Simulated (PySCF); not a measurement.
## NMR shielding calculation, with input and output: C₂₁H₄₂Cl₁₄Si₁₄

C₂₁H₄₂Cl₁₄Si₁₄, computed with GIAO KT3/pcSseg-1 NMR shielding, non-relativistic, gas phase (PySCF 2.14.0).

The geometry comes from this level: GFN2-xTB. Figures and captions count atoms from 1; the log counts them from 0 in places.

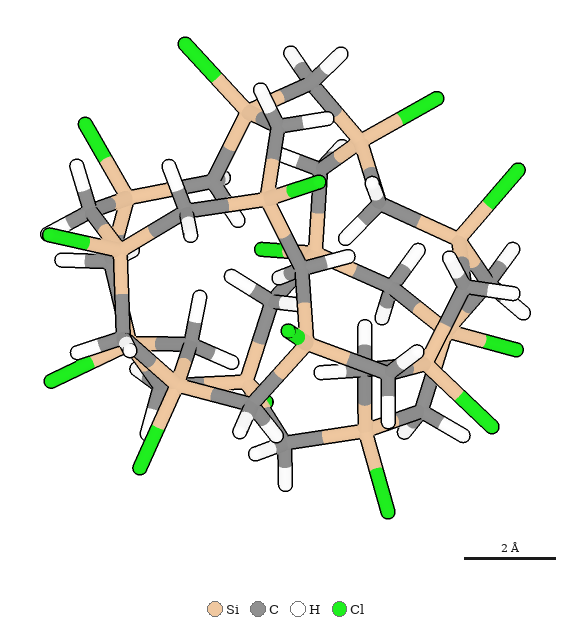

The structure (stick view, seen at an oblique angle).

## Input
```
{"job": {"kind": "nmr", "xc": "KT3", "basis": "pcSseg-1", "pop": false}, "charge": 0, "multiplicity": 1}
Si     0.166264     0.086504    -4.774704
Si    -0.556634    -2.568483    -2.726555
Si    -3.382691    -1.004069    -1.658563
Si    -2.086274     1.857967    -2.800057
Si     0.615724     3.377637    -1.669430
Si     2.630315     0.922399    -2.618940
Si     2.517919    -2.247517    -1.563279
Si     2.431209    -2.506521     1.693525
Si    -0.688335    -2.658314     2.818015
Si    -3.345924    -1.002053     1.650737
Si     0.927859     3.225163     1.565097
Si     2.738488     0.677976     2.660667
Si     0.142185     0.094573     4.776659
Si    -1.883356     1.871642     2.683769
C     -1.260137     1.321304    -4.435399
H     -2.077925     0.963433    -5.064819
H     -0.938646     2.253100    -4.906244
C     -0.213280    -1.751744    -4.409677
H      0.630002    -2.301575    -4.832255
H     -1.059097    -2.007976    -5.049748
C      1.956637     0.639019    -4.374804
H      2.101472     1.575118    -4.916758
H      2.610538    -0.080192    -4.870210
C     -2.395640    -2.548582    -2.197886
H     -2.489777    -3.285603    -1.400099
H     -2.942672    -2.982560    -3.035043
C      0.630802    -2.025956    -1.341789
H      0.355514    -2.600028    -0.461165
H      0.438130    -0.990841    -1.090225
C     -2.307564     0.551350    -1.426352
H     -1.340110     0.216115    -1.071820
H     -2.746437     1.096750    -0.593172
C     -4.283114    -1.328432     0.007321
H     -4.617167    -2.366502     0.011523
H     -5.198835    -0.736610     0.016926
C     -1.256121     3.404744    -2.038526
H     -1.796253     3.656656    -1.126370
H     -1.444526     4.236760    -2.716309
C      1.221205     1.572040    -1.524333
H      0.366524     0.937683    -1.725774
H      1.498216     1.405785    -0.489415
C      0.983406     4.292136    -0.026620
H      0.275824     5.114373     0.074169
H      1.965315     4.758436    -0.095263
C      3.466505    -0.614857    -1.852968
H      3.907245    -0.305522    -0.905627
H      4.317350    -0.855210    -2.490625
C      3.194089    -3.075676     0.030097
H      4.271152    -2.915632     0.068362
H      3.064546    -4.154256    -0.054165
C      0.865077    -3.520234     2.102459
H      1.152236    -4.290082     2.818385
H      0.558157    -4.068660     1.212519
C      1.970314    -0.660558     1.550308
H      0.900176    -0.610624     1.710470
H      2.145283    -0.365467     0.520750
C     -1.587957    -1.707761     1.428050
H     -1.654867    -2.412723     0.600884
H     -0.962023    -0.899357     1.069405
C     -0.297843    -1.741647     4.446222
H      0.514534    -2.311574     4.903008
H     -1.161208    -1.925805     5.089604
C     -3.396944     0.855033     2.101338
H     -4.141945     0.960139     2.890320
H     -3.823205     1.389245     1.252695
C     -0.508643     1.975006     1.373971
H     -0.075784     0.989902     1.258461
H     -0.993751     2.199969     0.428758
C      2.622789     2.376062     1.792614
H      3.251205     3.066050     2.354817
H      3.103803     2.287329     0.819304
C      1.924165     0.680434     4.381763
H      1.995676     1.698529     4.767640
H      2.573909     0.089562     5.029405
C     -1.248992     1.353605     4.400751
H     -0.936254     2.275346     4.894520
H     -2.116103     1.012287     4.968156
Cl     0.207345     0.089104    -6.841562
Cl    -0.227215    -4.575692    -2.977950
Cl    -4.794615    -0.713879    -3.090971
Cl    -3.956702     2.510331    -3.290718
Cl     1.496267     4.333902    -3.229566
Cl     4.125606     2.306360    -2.648764
Cl     2.942033    -3.415601    -3.170530
Cl     3.734093    -2.845883     3.211713
Cl    -1.900917    -4.222734     3.323101
Cl    -4.336614    -1.951777     3.149621
Cl     0.674668     4.402349     3.200025
Cl     4.737284     0.337717     2.841134
Cl     0.167495     0.120103     6.843268
Cl    -2.651206     3.763865     2.832262
```

The first line tells a small driver script what to run in PySCF; the rest is the geometry in Å.

Run on 8 CPU threads, shared host.

Command:
```bash
OMP_NUM_THREADS=8 python <driver script> task.json out
```

## Log
```
start: PBE on a coarse grid of 86913 points
cycle   1  E = -11314.7222139921  dE =  5.380e+00  |g| = 2.059e+00  |ddm| = 1.045e+01
cycle   2  E = -11313.6860133526  dE =  1.036e+00  |g| = 2.827e+00  |ddm| = 4.888e+00
cycle   3  E = -11315.7693236848  dE = -2.083e+00  |g| = 1.993e-01  |ddm| = 3.023e+00
cycle   4  E = -11315.7768753076  dE = -7.552e-03  |g| = 1.217e-01  |ddm| = 4.153e-01
cycle   5  E = -11315.7803505026  dE = -3.475e-03  |g| = 3.000e-02  |ddm| = 1.786e-01
cycle   6  E = -11315.7805849668  dE = -2.345e-04  |g| = 7.329e-03  |ddm| = 5.087e-02
final grid: 677536 points
cycle   7  E = -11410.9120351637  dE = -1.978e-01  |g| = 6.541e-01  |ddm| = 1.459e+00
cycle   8  E = -11410.9115713044  dE =  4.639e-04  |g| = 4.145e-01  |ddm| = 8.170e-01
cycle   9  E = -11410.9239693734  dE = -1.240e-02  |g| = 2.260e-01  |ddm| = 7.560e-01
cycle  10  E = -11410.9383990483  dE = -1.443e-02  |g| = 3.413e-02  |ddm| = 3.903e-01
cycle  11  E = -11410.9387257194  dE = -3.267e-04  |g| = 7.649e-03  |ddm| = 7.053e-02
cycle  12  E = -11410.9387369475  dE = -1.123e-05  |g| = 3.030e-03  |ddm| = 1.486e-02
cycle  13  E = -11410.9387416906  dE = -4.743e-06  |g| = 4.058e-04  |ddm| = 3.857e-03
cycle  14  E = -11410.9387447614  dE = -3.071e-06  |g| = 1.839e-04  |ddm| = 8.065e-04
cycle  15  E = -11410.9387423195  dE =  2.442e-06  |g| = 3.362e-05  |ddm| = 2.834e-04
converged SCF energy = -11410.9387423195

GIAO shielding tensors (ppm)
atom      isotropic    diamagn.    paramagn.     s11        s22        s33       span
  0 Si     337.052     875.716    -538.664    329.778    334.961    346.417     16.639
  1 Si     341.944     886.282    -544.339    325.430    339.737    360.664     35.234
  2 Si     347.952     885.474    -537.522    331.635    341.177    371.043     39.408
  3 Si     343.830     884.723    -540.894    327.294    342.214    361.982     34.688
  4 Si     348.194     886.417    -538.224    326.464    342.512    375.605     49.140
  5 Si     344.745     887.144    -542.399    325.095    339.640    369.501     44.406
  6 Si     347.520     886.553    -539.033    327.370    343.257    371.933     44.563
  7 Si     348.373     886.193    -537.821    327.076    341.885    376.157     49.081
  8 Si     343.350     884.525    -541.175    327.386    341.010    361.653     34.267
  9 Si     347.244     885.677    -538.433    329.214    342.569    369.949     40.736
 10 Si     347.472     886.887    -539.416    326.143    342.731    373.540     47.397
 11 Si     345.193     886.886    -541.692    327.200    339.796    368.584     41.384
 12 Si     336.781     875.710    -538.929    330.433    334.477    345.432     14.998
 13 Si     342.227     886.811    -544.584    324.840    338.395    363.445     38.606
 14 C      166.616     258.129     -91.513    143.296    169.215    187.336     44.040
 15 H       30.677      28.233       2.444     25.074     31.880     35.078     10.004
 16 H       30.622      28.698       1.925     27.230     30.153     34.484      7.254
 17 C      164.972     259.255     -94.283    143.452    166.762    184.704     41.252
 18 H       30.444      30.554      -0.110     26.087     31.188     34.057      7.970
 19 H       30.816      28.456       2.360     26.323     30.509     35.617      9.294
 20 C      165.776     259.666     -93.890    142.344    169.035    185.950     43.606
 21 H       30.585      28.895       1.690     25.740     31.159     34.856      9.116
 22 H       30.723      29.404       1.320     27.053     29.834     35.284      8.230
 23 C      161.940     265.041    -103.101    143.328    156.511    185.981     42.653
 24 H       31.029      39.611      -8.582     28.162     31.375     33.550      5.388
 25 H       30.862      30.784       0.078     25.645     31.191     35.750     10.105
 26 C      167.638     284.937    -117.299    159.450    168.651    174.814     15.364
 27 H       31.512      54.391     -22.878     26.244     29.684     38.609     12.364
 28 H       32.013      62.833     -30.820     29.299     29.825     36.917      7.618
 29 C      166.675     284.493    -117.819    158.764    167.821    173.438     14.674
 30 H       32.025      63.331     -31.306     28.937     30.384     36.756      7.819
 31 H       31.424      51.336     -19.912     26.668     29.781     37.823     11.154
 32 C      160.154     261.980    -101.825    138.836    161.777    179.850     41.015
 33 H       31.049      31.247      -0.198     26.542     30.929     35.677      9.135
 34 H       31.033      30.622       0.412     26.122     30.952     36.026      9.904
 35 C      161.333     265.458    -104.125    145.878    158.283    179.837     33.958
 36 H       31.115      40.698      -9.583     28.399     30.460     34.486      6.086
 37 H       30.983      30.875       0.107     26.113     30.481     36.354     10.241
 38 C      165.491     284.314    -118.824    152.231    171.205    173.037     20.806
 39 H       32.046      60.494     -28.448     29.065     30.256     36.817      7.752
 40 H       31.541      58.861     -27.321     25.865     29.841     38.915     13.050
 41 C      163.979     261.849     -97.870    142.413    166.195    183.330     40.917
 42 H       30.967      31.385      -0.418     26.429     30.496     35.975      9.545
 43 H       30.994      31.272      -0.278     26.401     30.494     36.088      9.687
 44 C      162.933     266.919    -103.986    149.337    156.448    183.013     33.676
 45 H       31.083      41.924     -10.840     27.748     30.362     35.140      7.392
 46 H       30.941      31.575      -0.634     26.387     30.362     36.075      9.688
 47 C      162.969     261.714     -98.745    141.066    165.071    182.772     41.706
 48 H       30.999      31.079      -0.080     26.412     30.620     35.965      9.553
 49 H       30.988      31.061      -0.073     26.310     30.648     36.006      9.696
 50 C      160.914     264.894    -103.981    143.982    158.241    180.517     36.535
 51 H       30.977      30.580       0.397     25.964     30.693     36.274     10.310
 52 H       31.110      40.284      -9.173     28.542     30.639     34.150      5.608
 53 C      165.200     284.487    -119.287    151.402    171.459    172.738     21.337
 54 H       31.979      60.715     -28.736     28.837     30.382     36.716      7.879
 55 H       31.517      58.264     -26.747     25.735     30.169     38.645     12.909
 56 C      166.764     284.591    -117.827    158.761    168.222    173.310     14.549
 57 H       31.548      51.606     -20.059     26.925     30.192     37.527     10.602
 58 H       31.989      63.356     -31.367     28.999     30.216     36.752      7.753
 59 C      166.100     258.266     -92.166    142.946    168.308    187.048     44.102
 60 H       30.617      29.008       1.609     27.200     30.318     34.332      7.132
 61 H       30.639      28.175       2.464     24.954     31.948     35.015     10.061
 62 C      162.166     265.811    -103.646    145.792    156.778    183.927     38.135
 63 H       30.909      31.070      -0.161     25.892     30.925     35.909     10.016
 64 H       31.036      40.493      -9.457     28.263     30.933     33.914      5.651
 65 C      166.847     285.638    -118.791    157.045    168.862    174.635     17.591
 66 H       31.901      62.605     -30.705     28.965     29.497     37.239      8.274
 67 H       31.554      56.514     -24.960     25.885     29.903     38.874     12.990
 68 C      162.739     267.209    -104.470    150.345    158.020    179.852     29.508
 69 H       31.035      31.644      -0.609     26.644     30.144     36.317      9.673
 70 H       31.126      42.625     -11.499     27.638     29.820     35.918      8.280
 71 C      166.596     259.609     -93.013    142.410    170.052    187.327     44.917
 72 H       30.570      30.233       0.337     27.393     29.930     34.388      6.994
 73 H       30.733      27.833       2.900     25.164     31.410     35.623     10.458
 74 C      165.448     259.355     -93.907    144.052    167.313    184.978     40.927
 75 H       30.536      29.635       0.901     26.006     31.208     34.394      8.388
 76 H       30.790      29.208       1.582     26.750     30.305     35.316      8.566
 77 Cl     839.861    1144.207    -304.345    782.695    790.163    946.726    164.032
 78 Cl     860.322    1152.747    -292.425    803.550    843.691    933.726    130.175
 79 Cl     866.855    1151.534    -284.678    819.825    863.697    917.043     97.218
 80 Cl     864.373    1151.507    -287.134    816.343    848.970    927.805    111.462
 81 Cl     876.617    1152.747    -276.131    839.605    868.644    921.601     81.997
 82 Cl     867.312    1153.307    -285.995    818.041    849.792    934.104    116.064
 83 Cl     876.359    1153.251    -276.892    844.404    865.012    919.660     75.255
 84 Cl     874.148    1152.108    -277.961    837.672    865.322    919.449     81.778
 85 Cl     862.715    1151.676    -288.962    813.008    848.136    926.999    113.991
 86 Cl     866.756    1151.772    -285.016    824.411    860.915    914.942     90.531
 87 Cl     880.680    1153.503    -272.823    850.389    869.558    922.093     71.704
 88 Cl     867.194    1152.788    -285.594    823.036    847.135    931.411    108.374
 89 Cl     838.824    1144.161    -305.337    779.731    790.871    945.870    166.138
 90 Cl     864.657    1153.193    -288.536    808.310    847.141    938.518    130.208
```

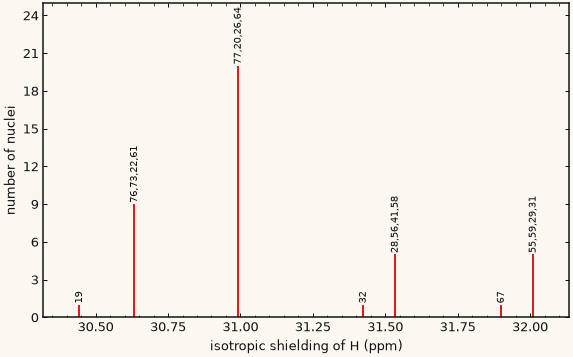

Isotropic shieldings of the hydrogen nuclei in this fixed geometry, labelled by atom number; shielding grows to the right, so chemical shift grows to the left. The least shielded is H19 (30.4 ppm), the most shielded H40 (32.0 ppm).

## Results in brief

- outcome: converged
- total energy: −11410.938742 hartree
- HOMO: −7.14 eV
- LUMO: −1.49 eV
- dipole moment: 0.43 D
- isotropic shielding, Si: 336.8 to 348.4 ppm
- isotropic shielding, C: 160.2 to 167.6 ppm
- isotropic shielding, H: 30.4 to 32.0 ppm
- isotropic shielding, Cl: 838.8 to 880.7 ppm
- wall time: 3.1 min (CPU time 17 min)
- peak memory: 6.1 GiB

Hardware: 8 threads of Arm Neoverse N1. The machine was shared with other jobs.
